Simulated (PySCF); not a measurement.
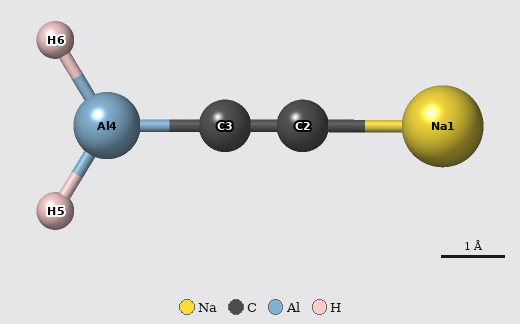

The input geometry of the first run (ball-and-stick view, seen on its broad side; atoms are numbered from 1 in the order of the input). Sticks mark near contacts. Bond lengths as drawn: Al–C 1.88 Å, Al–H 1.59 Å, C–C 1.23 Å and C–Na 2.23 Å.

# C2H2AlNa: a changed input and its effect

System: C2H2AlNa.
Method of the first run: RHF-CCSD(T), frozen core/def2-TZVPP, density fitting (PySCF 2.14.0).

The geometry comes from this level: PBE0-D4/def2-TZVP. Text and figures count atoms from 1; the logs count them from 0 in places.

The input, the first run:
```python
import json, numpy as np
from pyscf import gto, scf, dft, mp, cc
EV, BOHR = 27.211386245988, 0.529177210903
mol = gto.M(atom="""
Na -1.605104 -3.286749 -1.323445
C -0.688492 -1.404475 -0.563820
C -0.177490 -0.361190 -0.144758
Al 0.597552 1.225733 0.494591
H 1.503708 2.136069 -0.444961
H 0.370566 1.706405 1.994789
""", basis="def2-tzvpp", charge=0, spin=0, max_memory=4335, verbose=0)
def mean_field(mol, dm=None):
    mf = scf.RHF(mol).density_fit()
    mf.conv_tol = 1e-9
    mf.kernel(dm0=dm)
    if not mf.converged: mf = mf.newton().run(mf.mo_coeff, mf.mo_occ)
    assert mf.converged
    return mf
def d4(mol):
    return 0.0, np.zeros((6, 3))
def energy_and_gradient(mol, dm=None):
    mf = mean_field(mol, dm); e, g = d4(mol)
    return mf, (mf.e_tot + e) * EV, (mf.nuc_grad_method().kernel()[:6] + g) * EV / BOHR
out = {}
mf = mean_field(mol); frozen = 8
print(f"Hartree-Fock energy {mf.e_tot * EV:.6f} eV")
m2 = mp.MP2(mf, frozen=frozen or None).run()
out.update(reference=mf.e_tot * EV, same_spin=m2.e_corr_ss * EV, opposite_spin=m2.e_corr_os * EV, energy=m2.e_tot * EV, converged=True, frozen=frozen)
print(f"MP2 correlation {m2.e_corr * EV:.6f} eV")
c = cc.CCSD(mf, frozen=frozen or None); c.conv_tol = 1e-7; c.max_cycle = 80; eris = c.ao2mo(); c.kernel(eris=eris); t = c.ccsd_t(eris=eris)
t1 = c.t1 if isinstance(c.t1, tuple) else (c.t1, c.t1); t2 = c.t2 if isinstance(c.t2, tuple) else (c.t2,)
T1 = np.sqrt(sum((a**2).sum() for a in t1) / 2 / (mol.nelectron - 2 * frozen))
print(f"CCSD correlation {c.e_corr * EV:.6f} eV, (T) {t * EV:.6f} eV, T1 diagnostic {T1:.4f}")
out.update(ccsd=c.e_corr * EV, triples=t * EV, t1=T1, largest_double=max(abs(a).max() for a in t2 if a.size), energy=(c.e_tot + t) * EV, converged=bool(c.converged))
out['triplet_stable'] = bool(mf.stability(internal=False, external=True, return_status=True)[3])
out['s2'] = mf.spin_square()[0]; out['nelec'] = mol.nelec
print(f"Total energy {out['energy']:.6f} eV, <S^2> {out['s2']:.4f}")
json.dump(out, open("out.json", "w"), default=float)
```

Command:
```bash
OMP_NUM_THREADS=2 python run.py
```

Hardware: 2 threads of AMD EPYC, 23 GiB of memory available, shared host.

Output (the first run):
```
Hartree-Fock energy -13079.100219 eV
MP2 correlation -14.873318 eV
CCSD correlation -15.582340 eV, (T) -0.659331 eV, T1 diagnostic 0.0138
Total energy -13095.341890 eV, <S^2> 0.0000
```

For the second run the input was changed thus:
```diff
-Na -1.605104 -3.286749 -1.323445
-C -0.688492 -1.404475 -0.563820
-C -0.177490 -0.361190 -0.144758
-Al 0.597552 1.225733 0.494591
-H 1.503708 2.136069 -0.444961
-H 0.370566 1.706405 1.994789
+Na -0.313036 -1.439009 -1.903710
+C -1.177554 -1.666916 0.811709
+C -0.544771 -0.651098 0.551421
+Al 0.506588 0.771568 -0.420902
+H -1.737220 -2.505429 1.163705
+H 0.814226 1.882619 0.708018
```

Predict how the results change.

With the same method and basis, the second run lies 6.1 kcal/mol higher.

Output (the second run):
```
Hartree-Fock energy -13078.709273 eV
MP2 correlation -14.895084 eV
CCSD correlation -15.708635 eV, (T) -0.661039 eV, T1 diagnostic 0.0128
Total energy -13095.078947 eV, <S^2> 0.0000
```

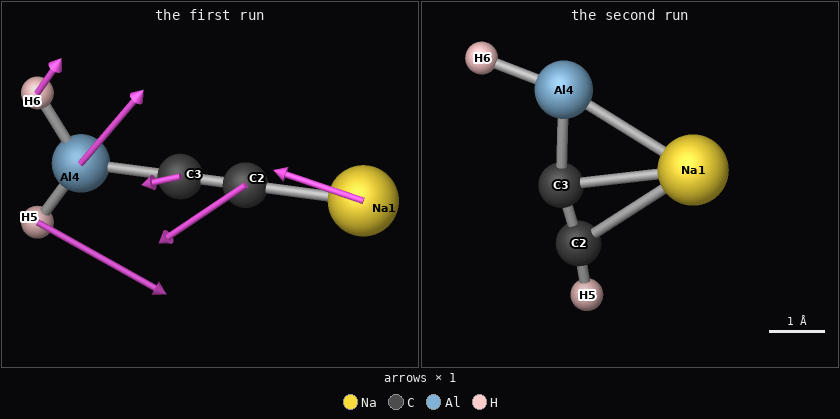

The two input geometries at one scale (ball-and-stick view, seen at a tilt). The pink arrows on the first give the shifts of the atoms after the best rigid fit, at true length. H5 moves most after the best rigid fit: 2.71 Å. Largest moves by element: H 2.71 Å, C 2.21 Å, Al 2.10 Å, Na 1.75 Å. Among the contacts that change: C2–H5 4.166 → 1.068 Å, Al4–H5 1.591 → 4.276 Å, Na1–Al4 5.340 → 2.785 Å, Na1–C3 3.462 → 2.589 Å.

The two runs side by side:

| quantity | the first run | the second run |
| --- | --- | --- |
| outcome | converged | converged |
| total energy (hartree) | −481.244938 | −481.235275 |
| wall time (shared host) | 77 s | 80 s |
